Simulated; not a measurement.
# Barriers and T(E) in SiC/AlN/ZrN, part 3 of 6

Aim: where the metal's Fermi level sits in the semiconductor's gap in SiC/AlN/ZrN, and what the stack passes. The semiconductor is SiC zinc blende(111), undoped, with its far face capped by hydrogen, and the metal is ZrN rock salt(111), with AlN zinc blende(111) between them (whole bilayers). After relaxation the nearest pair at the metal is Zr–Al at 3.25 Å, at a slant. The common net has a side of 3.097 Å, which strains the semiconductor by +0.0 %, the layer between by -0.5 % and the metal by -4.8 %, against typed lattice constants near PBE's. The first steps treat the bulk crystals alone.

PBE DFT, plane waves, PAW files (the session's first sound run).

So far. Step 2 (Layer spacing of the electrode, electrode SiC zinc …): Little changed from the start: no atom moved by 0.005 Å and no cell edge by 0.1 %.

**4. Relaxing the interfaces**

System of this step: SiC/AlN/ZrN. The cell holds 18 atoms: 3 C, 3 Si, 5 N, 3 Al, 3 Zr and 1 H. Cell: a = 3.097 Å, b = 3.097 Å, c = 37.205 Å, α = 90.0°, β = 90.0°, γ = 120.0°. Vacuum lies along c.

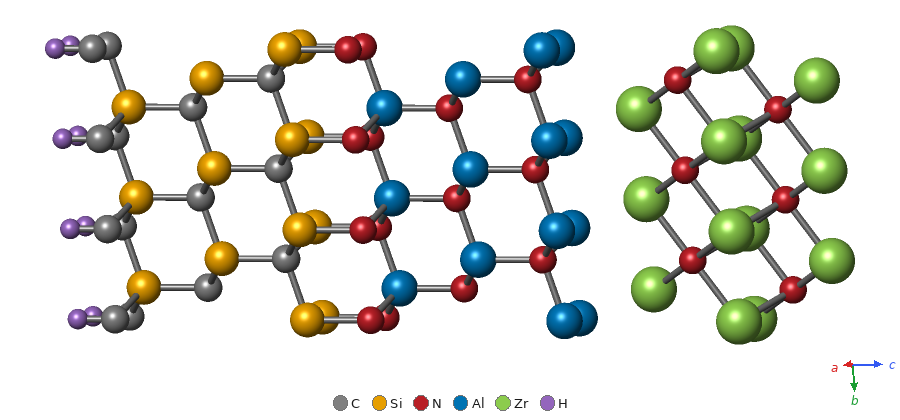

The cell of this step (carbon grey, silicon orange, nitrogen red, aluminium blue, zirconium green, hydrogen purple). Bonds to atoms that aren't drawn are left out. 1×3×1 cells are drawn. Some periodic images of atoms are drawn too.

The bonds at the contact set its dipole, and with it the barrier heights, so the interface is relaxed first in a short slab. The dipole correction removes the field between the unlike outer faces.

File input.yaml:

```yaml
crystal:
  lattice:
    - [3.097, 0.0, 0.0]
    - [-1.5485, 2.6820806755, 0.0]
    - [0.0, 0.0, 37.2050176295]
  atoms:
    - { symbol: C, position: [0.0, 0.0, 0.2150247604] }
    - { symbol: Si, position: [0.33333333, 0.66666667, 0.2320175434] }
    - { symbol: C, position: [0.33333333, 0.66666667, 0.2829958924] }
    - { symbol: Si, position: [0.66666667, 0.33333333, 0.2999886754] }
    - { symbol: C, position: [0.66666667, 0.33333333, 0.3509670245] }
    - { symbol: Si, position: [0.0, 0.0, 0.3679598075] }
    - { symbol: "N", position: [0.0, 0.0, 0.4182218452] }
    - { symbol: Al, position: [0.33333333, 0.66666667, 0.4353465319] }
    - { symbol: "N", position: [0.33333333, 0.66666667, 0.4867205919] }
    - { symbol: Al, position: [0.66666667, 0.33333333, 0.5038452785] }
    - { symbol: "N", position: [0.66666667, 0.33333333, 0.5552193385] }
    - { symbol: Al, position: [0.0, 0.0, 0.5723440251] }
    - { symbol: Zr, position: [0.33333333, 0.66666667, 0.6374254551] }
    - { symbol: "N", position: [0.66666667, 0.33333333, 0.6743129012] }
    - { symbol: Zr, position: [0.0, 0.0, 0.7112003474] }
    - { symbol: "N", position: [0.33333333, 0.66666667, 0.7480877935] }
    - { symbol: Zr, position: [0.66666667, 0.33333333, 0.7849752396] }
    - { symbol: H, position: [0.0, 0.0, 0.1854588558] }
kpoints:
  mp_grid: { grid: [8, 8, 1] }
scf:
  occupations: { method: fermi_dirac, width: 0.1 }
  max_iter: 150
hamiltonian:
  xc: pbe
efield:
  axis: 3
  dipole_correction: true
relax:
  f_tol: 0.04
  max_steps: 60
output:
  forces: true
```

On the command line:

```sh
dft run input.yaml --threads 4 --pin off --max-ram 16384MiB --backend cpu --events-out ev --progress --plain --runs-dir out
```

Numbers of over 12 decimals in the logs are rounded to 6 here.

The log of the run:

```text
[...]
Crystal: 18 atoms, lattice volume = 309.040 Å³
Basis set: ecut = 420 eV, 6017 PW (Γ), exchange–correlation on 48×48×500 points (8 copies of the dense FFT grid, shifted against one another)
Bands: 66, of which v1, the nominal top of the filled ones, is band 48 counted from 1 (47 counted from 0)
Symmetry: 6 space group operations
[...]
k-points: 10 of 64 (time reversal used)
[...]
SCF iter   1: F=—  HF=-18774.442181 eV  |F-HF|=—  |Δ(HF+E_count)|=         —  Δρ=6.59e-3  dr2=5.47e0  ethr=1.77e-3  p=-0.087 e·Å  D=-5.10e-2 V/Å  ΔV_dip=1.90 eV  dr2_dipole=1.98e0  V_vac-E_F(+/−)=5.16/3.26 eV  ⟨swp⟩=10.6  Hψ=3788  notcnv=0  defer=19
efield: sawtooth ramp at fractional position 0.9352 (placed from the atoms, in the widest stretch of the axis that holds none; the zero of the levels goes with the place), width 0.1000; the density the first Hamiltonian is built on has a dipole p = -0.087 e·Å; the dipole correction subtracts the counter field D = -5.10e-2 V/Å, which shifts the + side's vacuum level by +1.90 eV against the − side's; the planar-averaged density in the ramp window peaks in size at 3.5e-4 e/Å³
[...]
SCF iter   2: F=—  HF=-18964.514469 eV  |F-HF|=—  |Δ(HF+E_count)|=    1.90e2  Δρ=2.81e-1  dr2=3.72e4  ethr=1.77e-3  p=-0.838 e·Å  D=-4.91e-1 V/Å  ΔV_dip=18.25 eV  dr2_dipole=4.22e4  V_vac-E_F(+/−)=12.87/-5.38 eV  ⟨swp⟩=33.5  Hψ=11883  notcnv=0  defer=63  recentre
[...]
SCF iter  11: F=-18774.064786 eV  HF=-18774.064799 eV  |F-HF|=1.30e-5  |Δ(HF+E_count)|=   2.62e-5  Δρ=3.99e-5  dr2=1.22e-5  ethr=4.21e-8  p=-0.105 e·Å  D=-6.17e-2 V/Å  ΔV_dip=2.30 eV  dr2_dipole=5.73e-6  V_vac-E_F(+/−)=4.47/2.17 eV  ⟨swp⟩=5.6  Hψ=2308  notcnv=0
WARN: efield: at this solve's end the planar-averaged density reaches 6.27e-5 e/Å³ inside the ramp window [0.9083, 0.0621] (bound 1e-5 e/Å³); the window's nearer edge stands 4.59 Å from this solve's nearest atom along the axis. Its work functions, free energy, forces, stress, dipole, levels and responses can be off, and this figure does not tell by how much. A short vacuum, a low `basis.ecutwfc` or `basis.ecutrho_ratio` and negative occupations (`scf.occupations.method`) can put density there. See the manual's quickstart, § The vacuum guard
SCF 1 converged in 11 iterations: F = -18774.064786 eV  dr2 = 1.22e-5
[...]
relax step   1: F+E_penalty+E_count = -18774.06478598 eV  Δ(F+E_penalty+E_count) = +0.000e0 eV  max|allowed force component| = 1.709e0 eV/Å  Δτ_max = 0.0000 Å  (11 SCF iters, dr2 threshold 4.00e-5 eV, accepted)
[...]
SCF iter   1: F=—  HF=-18774.472785 eV  |F-HF|=—  |Δ(HF+E_count)|=         —  Δρ=9.77e-3  dr2=1.73e0  ethr=1.80e-3  p=-0.105 e·Å  D=-6.17e-2 V/Å  ΔV_dip=2.30 eV  dr2_dipole=4.52e-2  V_vac-E_F(+/−)=4.48/2.18 eV  ⟨swp⟩=1.2  Hψ=3224  notcnv=0  defer=29
efield: sawtooth ramp at fractional position 0.9352 (handed on by an earlier solve), width 0.1000; the density the first Hamiltonian is built on has a dipole p = -0.105 e·Å; the dipole correction subtracts the counter field D = -6.17e-2 V/Å, which shifts the + side's vacuum level by +2.30 eV against the − side's; the planar-averaged density in the ramp window peaks in size at 6.3e-5 e/Å³
[...]
SCF iter   2: F=—  HF=-18774.378534 eV  |F-HF|=—  |Δ(HF+E_count)|=   9.43e-2  Δρ=6.88e-3  dr2=4.42e-1  ethr=1.80e-3  p=-0.138 e·Å  D=-8.06e-2 V/Å  ΔV_dip=3.00 eV  dr2_dipole=8.59e-3  V_vac-E_F(+/−)=4.48/1.48 eV  ⟨swp⟩=4.1  Hψ=1417  notcnv=0  defer=29
[...]
SCF iter   6: F=-18774.301243 eV  HF=-18774.301272 eV  |F-HF|=2.89e-5  |Δ(HF+E_count)|=   3.93e-6  Δρ=8.09e-5  dr2=4.05e-5  ethr=1.05e-7  p=-0.113 e·Å  D=-6.60e-2 V/Å  ΔV_dip=2.46 eV  dr2_dipole=9.87e-6  V_vac-E_F(+/−)=4.47/2.01 eV  ⟨swp⟩=3.9  Hψ=2572  notcnv=0
[...]
SCF 2 converged in 6 iterations: F = -18774.301243 eV  dr2 = 4.05e-5
relax step   2: F+E_penalty+E_count = -18774.30124296 eV  Δ(F+E_penalty+E_count) = -2.365e-1 eV  max|allowed force component| = 9.329e-1 eV/Å  Δτ_max = 0.1946 Å  (6 SCF iters, dr2 threshold 1.00e-4 eV, accepted)
SCF iter   1: F=—  HF=-18774.628187 eV  |F-HF|=—  |Δ(HF+E_count)|=         —  Δρ=1.29e-2  dr2=7.36e0  ethr=3.10e-3  p=-0.113 e·Å  D=-6.60e-2 V/Å  ΔV_dip=2.46 eV  dr2_dipole=1.36e0  V_vac-E_F(+/−)=4.52/2.06 eV  ⟨swp⟩=4.6  Hψ=2071  notcnv=0  defer=30
[...]
SCF iter   7: F=-18774.422207 eV  HF=-18774.422213 eV  |F-HF|=6.06e-6  |Δ(HF+E_count)|=   8.84e-6  Δρ=6.63e-5  dr2=2.23e-5  ethr=5.73e-8  p=-0.114 e·Å  D=-6.68e-2 V/Å  ΔV_dip=2.49 eV  dr2_dipole=2.27e-7  V_vac-E_F(+/−)=4.48/2.00 eV  ⟨swp⟩=4.0  Hψ=2678  notcnv=0
[...]
SCF 3 converged in 7 iterations: F = -18774.422207 eV  dr2 = 2.23e-5
relax step   3: F+E_penalty+E_count = -18774.42220685 eV  Δ(F+E_penalty+E_count) = -1.210e-1 eV  max|allowed force component| = 6.962e-1 eV/Å  Δτ_max = 0.1908 Å  (7 SCF iters, dr2 threshold 5.44e-5 eV, accepted)
[...]
relax step   4: F+E_penalty+E_count = -18774.45482077 eV  Δ(F+E_penalty+E_count) = -3.261e-2 eV  max|allowed force component| = 3.267e-1 eV/Å  Δτ_max = 0.0375 Å  (5 SCF iters, dr2 threshold 1.00e-4 eV, accepted)
[...]
relax step   5: F+E_penalty+E_count = -18774.46117855 eV  Δ(F+E_penalty+E_count) = -6.358e-3 eV  max|allowed force component| = 7.747e-2 eV/Å  Δτ_max = 0.0210 Å  (5 SCF iters, dr2 threshold 2.35e-5 eV, accepted)
SCF iter   1: F=—  HF=-18774.462021 eV  |F-HF|=—  |Δ(HF+E_count)|=         —  Δρ=4.92e-4  dr2=8.88e-3  ethr=7.32e-5  p=-0.114 e·Å  D=-6.65e-2 V/Å  ΔV_dip=2.48 eV  dr2_dipole=1.40e-3  V_vac-E_F(+/−)=4.47/1.99 eV  ⟨swp⟩=3.0  Hψ=1088  notcnv=0  defer=46
[...]
SCF iter   7: F=-18774.461357 eV  HF=-18774.461357 eV  |F-HF|=2.52e-8  |Δ(HF+E_count)|=   1.24e-7  Δρ=3.34e-6  dr2=7.10e-8  ethr=1.05e-10  p=-0.113 e·Å  D=-6.63e-2 V/Å  ΔV_dip=2.47 eV  dr2_dipole=1.26e-11  V_vac-E_F(+/−)=4.46/2.00 eV  ⟨swp⟩=5.4  Hψ=2365  notcnv=0
[...]
SCF 6 converged in 7 iterations: F = -18774.461357 eV  dr2 = 7.10e-8
relax step   6: F+E_penalty+E_count = -18774.46135663 eV  Δ(F+E_penalty+E_count) = -1.781e-4 eV  max|allowed force component| = 1.250e-2 eV/Å  Δτ_max = 0.0060 Å  (7 SCF iters, accepted)
NSCF: frozen V_eff on 10 k-points
the band table was solved once a step of the walk had ended and its energy, with any forces and stress, was formed, with the checks that follow a solve (4278 applications of the Hamiltonian). They found nothing against the state; the energy, forces and stress were not computed again (output.eigenvalues in the input reference)
SCF converged after 7 iterations
Free energy (F): -18774.461357 eV
[...]
Internal energy: -18774.346550 eV  (E = F + TS)
E sigma→0 (E₀):  -18774.403953 eV
Entropy (-TS):   -0.114807 eV (-6.378 meV/atom)
Fermi energy:    7.033376 eV
Dipole field:    D = -0.066328 V/Å  (p = -0.113279 e·Å, saw-weighted, corrected)
Work function:   Φ+ = 4.4608 eV (in doubt: plateau slope 1.6e-2 eV/Å)   Φ− = 1.9955 eV
Levels:          The Fermi level and band energies are counted from a zero that moves with the ramp; work functions are not
Vacuum region:   at the solve's end the planar-averaged density reaches 1.01e-4 e/Å³ inside the ramp window [0.9083, 0.0621] (bound 1e-5 e/Å³)
[...]
--- Forces (eV/Å), atoms counted from 1 ---
  atom   1  C      0.00000000    -0.00000000    -0.00008307
  atom   2  Si     0.00000000     0.00000000    -0.00406377
  atom   3  C      0.00000000    -0.00000000     0.00648291
  atom   4  Si     0.00000000     0.00000000    -0.00281702
  atom   5  C      0.00000000    -0.00000000     0.00003377
  atom   6  Si     0.00000000     0.00000000    -0.00273074
  atom   7  N      0.00000000    -0.00000000     0.00446187
  atom   8  Al     0.00000000     0.00000000    -0.01249370
  atom   9  N      0.00000000    -0.00000000     0.00825977
  atom  10  Al     0.00000000     0.00000000     0.00288069
  atom  11  N      0.00000000    -0.00000000    -0.00464270
  atom  12  Al     0.00000000     0.00000000     0.01099976
  atom  13  Zr     0.00000000    -0.00000000    -0.00778140
  atom  14  N      0.00000000     0.00000000     0.00143681
  atom  15  Zr     0.00000000     0.00000000    -0.00131747
  atom  16  N      0.00000000    -0.00000000    -0.00002835
  atom  17  Zr    -0.00000000     0.00000000     0.00122486
  atom  18  H      0.00000000     0.00000000     0.00036022
  max |Σ_I F_I| component: 1.82e-4 eV/Å
--- Band table (eV; the first three rows and the last of 10) ---
  k-point 0: bands = [... 44 lower, 5.0407, 5.7283, 6.5236, 7.4586, 7.6383, 7.6383, 8.2932, 8.7997, ... 14 higher]
  k-point 1: bands = [... 44 lower, 5.2546, 5.7852, 6.5042, 6.8805, 7.8075, 8.0558, 8.3400, 8.5767, ... 14 higher]
  k-point 2: bands = [... 44 lower, 5.1535, 5.6582, 6.4042, 6.9833, 7.7761, 8.4121, 8.5321, 9.1710, ... 14 higher]
  k-point 9: bands = [... 44 lower, 6.0738, 6.4958, 6.9221, 7.2791, 8.1212, 8.6482, 8.7779, 9.3380, ... 14 higher]
--- Relaxed structure (6 steps of the walk, 6 accepted, 0 SCFs on fresh bases) ---
  F+E_penalty+E_count = -18774.46135663 eV   max|allowed force component| = 1.250e-2 eV/Å
  atoms:
    - { symbol: C, position: [-1.3708428724546462e-18, 0, 0.214135] }
    - { symbol: Si, position: [0.333333, 0.666667, 0.230115] }
    - { symbol: C, position: [0.333333, 0.666667, 0.281114] }
    - { symbol: Si, position: [0.666667, 0.333333, 0.297832] }
    - { symbol: C, position: [0.666667, 0.333333, 0.349135] }
    - { symbol: Si, position: [-4.157346697993062e-18, 0, 0.365260] }
    - { symbol: N, position: [-7.145483067272531e-18, 0, 0.413582] }
    - { symbol: Al, position: [0.333333, 0.666667, 0.432467] }
    - { symbol: N, position: [0.333333, 0.666667, 0.482240] }
    - { symbol: Al, position: [0.666667, 0.333333, 0.501193] }
    - { symbol: N, position: [0.666667, 0.333333, 0.551112] }
    - { symbol: Al, position: [-1.4450307618864706e-18, 0, 0.571406] }
    - { symbol: Zr, position: [0.333333, 0.666667, 0.644381] }
    - { symbol: N, position: [0.666667, 0.333333, 0.681387] }
    - { symbol: Zr, position: [9.851110411283712e-18, 0, 0.717597] }
    - { symbol: N, position: [0.333333, 0.666667, 0.753968] }
    - { symbol: Zr, position: [0.666667, 0.333333, 0.790781] }
    - { symbol: H, position: [-1.619566352496565e-18, 0, 0.184407] }
```

It took 31 s on 4 threads of Arm Neoverse V2, shared host; peak memory 0.86 GiB.

The steps of the relaxation:

| step | energy less that of the first step (eV) | largest force component (eV/Å) |
| --- | --- | --- |
| 1 | 0.0000 | 1.7090 |
| 2 | -0.2365 | 0.9329 |
| 3 | -0.3574 | 0.6962 |
| 4 | -0.3900 | 0.3267 |
| 5 | -0.3964 | 0.0775 |
| 6 | -0.3966 | 0.0125 |

The run keeps the 6 symmetry operations that it works with, so distortions that break them were not tested.

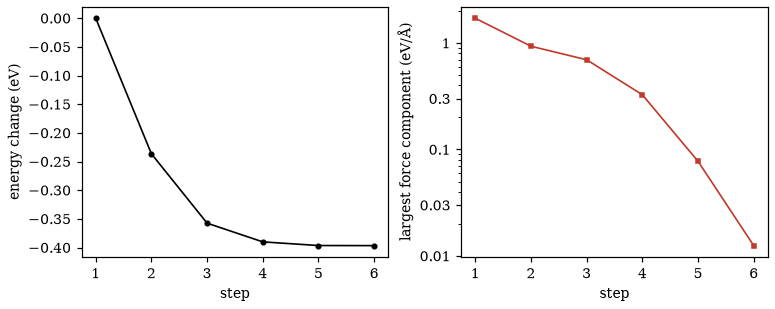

Energy and largest force along the relaxation.

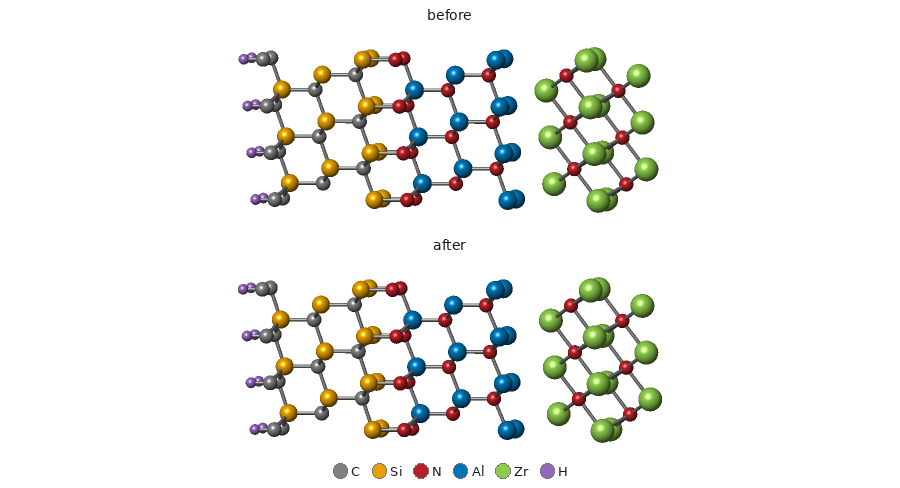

The structure before and after the relaxation, drawn at the same scale. Bonds to atoms that aren't drawn are left out.

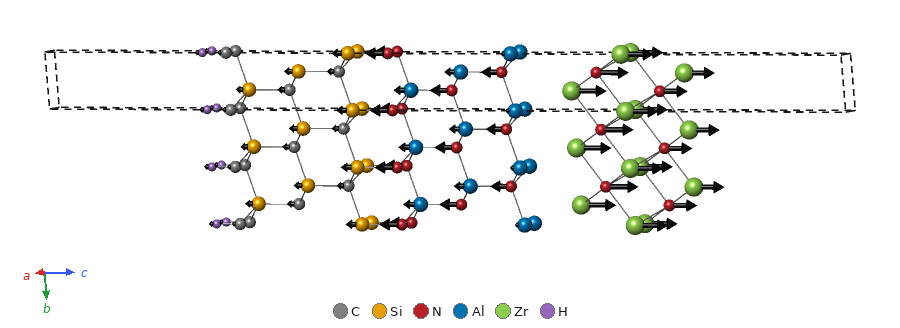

Displacements in the relaxation, exaggerated; the longest in the cell stands for 0.26 Å. Bonds to atoms that aren't drawn are left out. 1×3×1 cells are drawn. Some periodic images of atoms are drawn too.

The atoms that moved most (Å):

| atom | dx | dy | dz | length |
| --- | --- | --- | --- | --- |
| N14 | 0.000 | 0.000 | 0.263 | 0.263 |
| Zr13 | 0.000 | 0.000 | 0.259 | 0.259 |
| Zr15 | 0.000 | 0.000 | 0.238 | 0.238 |
| N16 | 0.000 | 0.000 | 0.219 | 0.219 |
| Zr17 | 0.000 | 0.000 | 0.216 | 0.216 |
| N7 | 0.000 | 0.000 | -0.173 | 0.173 |
| N9 | 0.000 | 0.000 | -0.167 | 0.167 |
| N11 | 0.000 | 0.000 | -0.153 | 0.153 |

The relaxed structure:

```cif
data_structure
_symmetry_space_group_name_H-M 'P 1'
_symmetry_Int_Tables_number 1
_cell_length_a 3.0970
_cell_length_b 3.0970
_cell_length_c 37.2050
_cell_angle_alpha 90.000
_cell_angle_beta 90.000
_cell_angle_gamma 120.000
_cell_volume 309.04
loop_
_atom_site_label
_atom_site_type_symbol
_atom_site_fract_x
_atom_site_fract_y
_atom_site_fract_z
_atom_site_occupancy
C1 C 0.00000 0.00000 0.21413 1
Si2 Si 0.33333 0.66667 0.23011 1
C3 C 0.33333 0.66667 0.28111 1
Si4 Si 0.66667 0.33333 0.29783 1
C5 C 0.66667 0.33333 0.34914 1
Si6 Si 0.00000 0.00000 0.36526 1
N7 N 0.00000 0.00000 0.41358 1
Al8 Al 0.33333 0.66667 0.43247 1
N9 N 0.33333 0.66667 0.48224 1
Al10 Al 0.66667 0.33333 0.50119 1
N11 N 0.66667 0.33333 0.55111 1
Al12 Al 0.00000 0.00000 0.57141 1
Zr13 Zr 0.33333 0.66667 0.64438 1
N14 N 0.66667 0.33333 0.68139 1
Zr15 Zr 0.00000 0.00000 0.71760 1
N16 N 0.33333 0.66667 0.75397 1
Zr17 Zr 0.66667 0.33333 0.79078 1
H18 H 0.00000 0.00000 0.18441 1
```

Numbers from this step:

* free energy: -18774.4614 eV
* Fermi energy: 7.033 eV

The largest force component on a free atom ends at 0.013 eV/Å. At one or more of this run's solves the program warned of density in the dipole ramp over its bound, where dipole, forces and levels can be off.

(Part 3 of 6 ends here.)

[Logs are printed without paths, hosts, clocks, repeated set-up lines and the standing remarks that a program may print on its own settings, such as how far it seeks lower states.]

[Hosts, paths, dates, database ids (printed as entryN), source tags and the programs' standing remarks are cut or masked in the printed files.]
